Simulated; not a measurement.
# SiSe2 monolayer (2H): modes against uniaxial strain along a, the zigzag direction, with the width clamped, part 2 of 2

Wanted: the shifts of the zone-centre modes of SiSe2 monolayer (2H) with strain.

DFT PBE, scalar-relativistic, plane waves, PAW; PAW set soft_1.

So far, highest optical mode at the zone centre (no LO-TO term) (cm⁻¹): step 5 (zone-centre response at rest) 356.

### 6. A member of the series: uniaxial strain of +5 % along a, the zigzag direction, with the width clamped

The cell takes a uniaxial strain of +5 % along a, the zigzag direction, with the width clamped. The cell is held, and the atoms relax in it.

File input.yaml:

```yaml
crystal:
  lattice:
    - [3.6077093876, 0.0, 0.0]
    - [-1.8038546938, 2.9755885516, 0.0]
    - [0.0, 0.0, 30.46]
  atoms:
    - { symbol: Si, position: [0.3336204864, 0.6672409727, 0.3282994091] }
    - { symbol: Se, position: [0.6665230901, 0.3330461803, 0.3804187579] }
    - { symbol: Se, position: [0.6665230901, 0.3330461803, 0.2761800603] }
  periodic: [true, true, false]
kpoints:
  mp_grid: { grid: [15, 15, 1] }
hamiltonian:
  xc: pbe
  pseudopotentials: { kind: paw, paw: { folder: soft_1 } }
scf:
  occupations: { method: methfessel_paxton, width: 0.2 }
output:
  forces: true
  stress: true
  eigenvalues: true
relax:
  adjacent_minimum: "off"
  f_tol: 0.001
  max_steps: 60
```

The run is started by

```console
$ dft run input.yaml --threads 4 --pin off --max-ram 16384MiB --backend cpu --events-out ev --progress --plain --runs-dir out
```

Numbers of over 12 decimals in the logs are rounded to 6 here.

The log of the run:

```text
[...]
--- Relaxed structure (5 steps of the walk, 4 accepted, 0 SCFs on fresh bases) ---
  F+E_penalty+E_count = -11573.70527246 eV   max|allowed force component| = 1.749e-4 eV/Å
  cell:  # Å, volume = 326.9899 Å³
    - [3.6077093876, 0.0, 0.0]
    - [-1.8038546938, 2.9755885516, 0.0]
    - [0.0, 0.0, 30.46]
  atoms:
    - { symbol: Si, position: [0.333942, 0.667884, 0.328299] }
    - { symbol: Se, position: [0.666362, 0.332725, 0.380396] }
    - { symbol: Se, position: [0.666362, 0.332725, 0.276203] }
[key lines of the parts left out:]
SCF converged after 3 iterations
Free energy (F): -11573.705272 eV
Fermi energy:    -5.382409 eV
P = ½ c Tr σ = -2.4659 N/m
```

It took 54 s on 4 threads of Arm Neoverse V1, shared host; peak memory 0.84 GiB.

No atom moved by 0.005 Å in the relaxation.

Numbers from this step:

```
area per atom : 3.578 Å²
```

The largest force component left is 0.17 meV/Å.

### 7. Zone-centre modes of the member: uniaxial strain of +5 % along a, the zigzag direction, with the width clamped

The zone-centre modes follow for uniaxial strain of +5 % along a, the zigzag direction, with the width clamped.

input.yaml, the sections that differ from step 6:

```yaml
crystal:
  lattice:
    - [3.6077093876, 0.0, 0.0]
    - [-1.8038546938, 2.9755885516, 0.0]
    - [0.0, 0.0, 30.46]
  atoms:
    - { symbol: Si, position: [0.3339419362, 0.6678838724, 0.3282994091] }
    - { symbol: Se, position: [0.6663623652, 0.3327247305, 0.3803956237] }
    - { symbol: Se, position: [0.6663623652, 0.3327247305, 0.2762031945] }
  periodic: [true, true, false]
output:
  eigenvalues: true
phonons:
  method: dfpt
# kpoints, hamiltonian, scf: as in step 6
# relax: removed
```

The log of the run:

```text
[...]
Crystal: 3 atoms, lattice volume = 326.990 Å³
Basis set: ecut = 420 eV, 6323 PW (Γ), exchange–correlation on 60×60×432 points (8 copies of the dense FFT grid, shifted against one another)
Bands: 22, of which v1, the nominal top of the filled ones, is band 18 counted from 1 (17 counted from 0)
Symmetry: 4 space group operations
k-points: 64 of 225 (irreducible under 2 space group operations, time reversal used)
[...]
SCF iter  11: F=-11573.705272 eV  HF=-11573.705272 eV  |F-HF|=3.64e-11  |Δ(HF+E_count)|=  1.67e-10  S|Δr|=    0.00e0  Δρ=9.66e-9  dr2=3.00e-13  ethr=1.00e-12  ⟨swp⟩=8.0  Hψ=7288  notcnv=0
SCF 1 converged in 11 iterations: F = -11573.705272 eV  dr2 = 3.00e-13
[...]
SCF converged after 11 iterations
[...]
Free energy (F): -11573.705272 eV
[...]
Internal energy: -11573.706003 eV  (E = F + TS)
E sigma→0 (E₀):  -11573.705455 eV
Entropy (-TS):   0.000731 eV (0.244 meV/atom)
Fermi energy:    -5.382412 eV
[...]
--- Band table (eV; the first three rows and the last of 64) ---
  k-point 0: bands = [... 14 lower, -6.6116, -6.3695, -5.2030, -4.9774, -4.6284, -2.3623, -1.7564, -1.5378]
  k-point 1: bands = [... 14 lower, -6.9545, -6.7508, -5.3687, -5.2846, -4.2452, -2.1862, -1.9139, -1.2490]
  k-point 2: bands = [... 14 lower, -7.4962, -7.0913, -6.1760, -5.5006, -3.9716, -2.0613, -1.7699, -0.7789]
  k-point 63: bands = [... 14 lower, -9.6316, -9.5332, -7.5297, -6.0876, -4.3418, -2.3810, -0.5762, -0.0710]
[...]
ASR residual: 1.154e-5 → 0.000e0 eV/Å²; symmetrization residual: 2.657e-6 eV/Å²
[...]
ASR residual per site (eV/Å²): 1.15e-5 4.89e-6 4.06e-6
  Γ frequencies (cm⁻¹): -124.96 -115.88 0.00 0.00 0.00 155.59 197.26 227.09 352.43
[...]
```

Run time: 2.3 min. Hardware: 4 threads; peak memory 1.9 GiB.

This step gave:

| Property | Result |
| --- | --- |
| sum-rule residual before enforcement | 1.15e-5 eV/Å² |
| point group | mm2 |
| highest optical mode at the zone centre (no LO-TO term) | 352.4 cm⁻¹ |
| lowest optical zone-centre mode | -125.0 cm⁻¹ |

Patterns of degenerate modes are one choice out of their space. The modes at Γ (shares of kinetic energy by element, %) (negative means imaginary):

```tsv
mode	frequency (cm⁻¹)	symmetry	Si %	Se %
1	-125.0	A2	0	100
2	-115.9	B1	0	100
3	0.0	acoustic	15	85
4	0.0	acoustic	15	85
5	0.0	acoustic	15	85
6	155.6	B2	85	15
7	197.3	A1	76	24
8	227.1	A1	9	91
9	352.4	B1	85	15
```

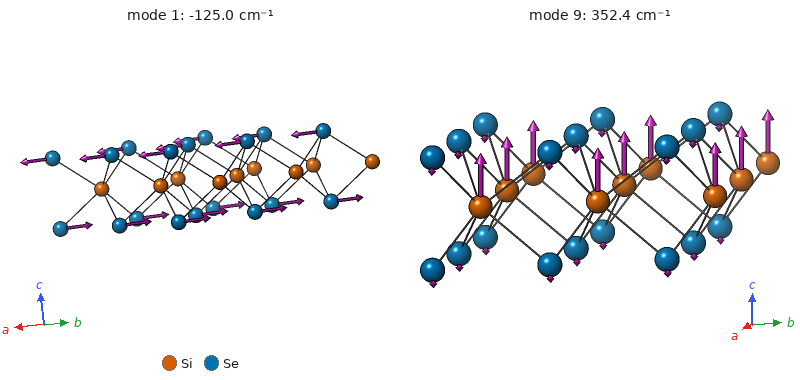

Displacement patterns of modes 1 and 9 at Γ; arrows are exaggerated. 3×3×1 cells are drawn.

The lowest optical mode is imaginary, 125.0i cm⁻¹, so the energy falls along it, and the highest lies at 352.4 cm⁻¹.

### 8. A member of the series: uniaxial strain of -3 % along a, the zigzag direction, with the width clamped

The cell takes a uniaxial strain of -3 % along a, the zigzag direction, with the width clamped. The cell is held, and the atoms relax in it.

input.yaml, the sections that differ from step 7:

```yaml
crystal:
  lattice:
    - [3.3328362916, 0.0, 0.0]
    - [-1.6664181458, 2.9755885516, 0.0]
    - [0.0, 0.0, 30.46]
  atoms:
    - { symbol: Si, position: [0.3338774088, 0.6677548175, 0.3282994091] }
    - { symbol: Se, position: [0.666394629, 0.3327892579, 0.3807726823] }
    - { symbol: Se, position: [0.666394629, 0.3327892579, 0.2758261359] }
  periodic: [true, true, false]
output:
  forces: true
  stress: true
  eigenvalues: true
relax:
  adjacent_minimum: "off"
  f_tol: 0.001
  max_steps: 60
# kpoints, hamiltonian, scf: as in step 7
# phonons: removed
```

The log of the run:

```text
[...]
Crystal: 3 atoms, lattice volume = 302.076 Å³
Basis set: ecut = 420 eV, 5925 PW (Γ), exchange–correlation on 48×48×432 points (8 copies of the dense FFT grid, shifted against one another)
Bands: 22, of which v1, the nominal top of the filled ones, is band 18 counted from 1 (17 counted from 0)
Symmetry: 4 space group operations
[...]
--- Relaxed structure (5 steps of the walk, 5 accepted, 0 SCFs on fresh bases) ---
  F+E_penalty+E_count = -11573.74181760 eV   max|allowed force component| = 8.679e-5 eV/Å
  cell:  # Å, volume = 302.0764 Å³
    - [3.3328362916, 0.0, 0.0]
    - [-1.6664181458, 2.9755885516, 0.0]
    - [0.0, 0.0, 30.46]
  atoms:
    - { symbol: Si, position: [0.334300, 0.668601, 0.3282994091] }
    - { symbol: Se, position: [0.666183, 0.332366, 0.380889] }
    - { symbol: Se, position: [0.666183, 0.332366, 0.275710] }
[key lines of the parts left out:]
SCF converged after 2 iterations
Free energy (F): -11573.741818 eV
Fermi energy:    -5.117234 eV
P = ½ c Tr σ = 1.6945 N/m
```

Wall time 48 s (4 threads); peak memory 0.8 GiB.

Hardly anything moved in the relaxation; the energy changed by under 0.2 meV an atom.

This step gave:

```yaml
area_per_atom: 3.306 Å²
```

The largest force component left is 0.087 meV/Å.

### 9. Zone-centre modes of the member: uniaxial strain of -3 % along a, the zigzag direction, with the width clamped

The zone-centre modes follow for uniaxial strain of -3 % along a, the zigzag direction, with the width clamped.

input.yaml, the sections that differ from step 8:

```yaml
crystal:
  lattice:
    - [3.3328362916, 0.0, 0.0]
    - [-1.6664181458, 2.9755885516, 0.0]
    - [0.0, 0.0, 30.46]
  atoms:
    - { symbol: Si, position: [0.3343004994, 0.6686009986, 0.3282994091] }
    - { symbol: Se, position: [0.6661830837, 0.3323661673, 0.3808886969] }
    - { symbol: Se, position: [0.6661830837, 0.3323661673, 0.2757101213] }
  periodic: [true, true, false]
output:
  eigenvalues: true
phonons:
  method: dfpt
# kpoints, hamiltonian, scf: as in step 8
# relax: removed
```

The log of the run:

```text
[...]
Crystal: 3 atoms, lattice volume = 302.076 Å³
Basis set: ecut = 420 eV, 5925 PW (Γ), exchange–correlation on 48×48×432 points (8 copies of the dense FFT grid, shifted against one another)
Bands: 22, of which v1, the nominal top of the filled ones, is band 18 counted from 1 (17 counted from 0)
Symmetry: 4 space group operations
[...]
k-point 63: bands = [... 14 lower, -9.9254, -9.5861, -7.4616, -6.1251, -4.3020, -2.3186, -0.5112, -0.0126]
  ° read free of the cell's end (the report's vacuum.weakly_bound_levels)
[...]
ASR residual: 9.084e-6 → 0.000e0 eV/Å²; symmetrization residual: 2.174e-6 eV/Å²
[...]
ASR residual per site (eV/Å²): 9.08e-6 8.14e-6 7.39e-6
  Γ frequencies (cm⁻¹): -96.47 -92.15 0.00 0.00 0.00 202.39 210.50 217.97 346.82
[...]
[key lines of the parts left out:]
SCF converged after 11 iterations
Free energy (F): -11573.741818 eV
Fermi energy:    -5.117238 eV
```

Wall time 2 min (4 threads); peak memory 1.7 GiB; 7.6 min of CPU time.

This step gave:

- sum-rule residual before enforcement: 9.08e-6 eV/Å²
- highest optical mode at the zone centre (no LO-TO term): 346.8 cm⁻¹
- lowest optical zone-centre mode: -96.47 cm⁻¹

Patterns of degenerate modes are one choice out of their space. The modes at Γ (shares of kinetic energy by element, %) (negative means imaginary):

```tsv
mode	frequency (cm⁻¹)	symmetry	Si %	Se %
1	-96.5	B1	0	100
2	-92.2	A2	0	100
3	0.0	acoustic	15	85
4	0.0	acoustic	15	85
5	0.0	acoustic	15	85
6	202.4	A1	37	63
7	210.5	A1	48	52
8	218.0	B2	85	15
9	346.8	B1	85	15
```

The lowest optical mode is imaginary, 96.5i cm⁻¹, so the energy falls along it, and the highest lies at 346.8 cm⁻¹.

Between step 5 and this run (strain -3 %) the value for the highest optical mode at the zone centre (no LO-TO term) moves from 356 cm⁻¹ to 347 cm⁻¹ (-3 %).

### 10. All members side by side

The members are set side by side, also those not shown above.

Energies are extrapolated to zero smearing, and E0 is that at rest; imaginary frequencies occur in the series; the cell is clamped and the atoms are relaxed; all runs use 15×15×1 k points and Methfessel-Paxton smearing of 0.2 eV. State of the crystal along the series:

```tsv
strain (%)	E - E0 (meV/atom)
-3	8.647
-2	3.839
-1	0.9655
0	0
1	0.8662
2	3.446
3	7.636
4	13.36
5	20.52
```

Optical modes are counted from below at rest and tracked from member to member by their patterns, and modes that stay within 0.3 cm⁻¹ of each other stand once; labels, where given, are those at rest, then, where named, those of the strained cell; imaginary frequencies occur in the series; the cell is clamped and the atoms are relaxed; all runs use 15×15×1 k points and Methfessel-Paxton smearing of 0.2 eV. Optical modes along the series:

```tsv
strain (%)	optical mode 1 E'' to A2 single part (cm⁻¹)	optical mode 2 E'' single part (cm⁻¹)	optical mode 3 E' single part (cm⁻¹)	optical mode 4 E' to A1 single part (cm⁻¹)	optical mode 5 A1' to A1 (cm⁻¹)	optical mode 6 A2'' (cm⁻¹)
-3	-92.15	-96.47	218	202.4	210.5	346.8
-2	-97.49	-100.7	213.4	203.7	209.9	351.3
-1	-102.4	-104	208.2	203.1	212.8	354.3
0	-106.7	-106.7	202.1	202.1	216	355.9
1	-110.7	-108.9	194.8	201.1	218.6	356.3
2	-114.4	-110.8	186.6	200.4	220.8	356
3	-118	-112.5	177.2	199.8	222.8	355.3
4	-121.6	-114.2	166.9	198.9	224.9	354.2
5	-125	-115.9	155.6	197.3	227.1	352.4
```

Value and slope at zero strain of a cubic (a lower polynomial where under five rows exist) through the rows within 2 % of rest. Slopes at rest:

```tsv
mode	frequency (cm⁻¹)	shift per percent of strain (cm⁻¹)
optical mode 3 E' single part	202.1	-6.71
optical mode 4 E' to A1 single part	202.1	-1.03
optical mode 5 A1' to A1	215.9	2.96
optical mode 6 A2''	355.9	0.92
```

### 11. Summary of results

- members: 9
- highest optical mode at the zone centre (no LO-TO term), at rest: 355.9 cm⁻¹
- optical mode 3 E' single part, shift per percent: -6.71 cm⁻¹
- optical mode 4 E' to A1 single part, shift per percent: -1.03 cm⁻¹
- optical mode 5 A1' to A1, shift per percent: 2.96 cm⁻¹
- optical mode 6 A2'', shift per percent: 0.92 cm⁻¹

**Reading.** The strain lowers the symmetry: the level at 202.1 cm⁻¹ splits, into 155.6 and 197.3 cm⁻¹ at +5 %. Within 2 % of rest optical mode 6 A2'' bends away from a straight line, so a single slope holds only near rest. The fastest shift in the table of slopes is -6.7 cm⁻¹ for each percent (optical mode 3 E' single part). The width is clamped, so the contraction across the strain that a free sheet shows is left out. A mode is imaginary at strain (%) -3, -2, -1, 0, 1, 2, 3, 4 and 5, where this structure is not a minimum. These are harmonic frequencies at zero temperature: anharmonic shifts, linewidths and thermal expansion are left out. With no gap, or one that is small against the smearing, the frequencies hang on the k mesh and the smearing, most of all near Kohn anomalies. A semilocal functional can close a gap that the real compound would have, so the metallic treatment may be an artefact of the level. The starting cell was built on a prototype and not taken from a measurement. Only the zone centre was solved, so an instability at another wavevector cannot show here.

[Logs are printed without paths, hosts, clocks, repeated set-up lines and the standing remarks that a program may print on its own settings, such as how far it seeks lower states.]

[Hosts, paths, dates, database ids (printed as entryN), source tags and the programs' standing remarks are cut or masked in the printed files.]
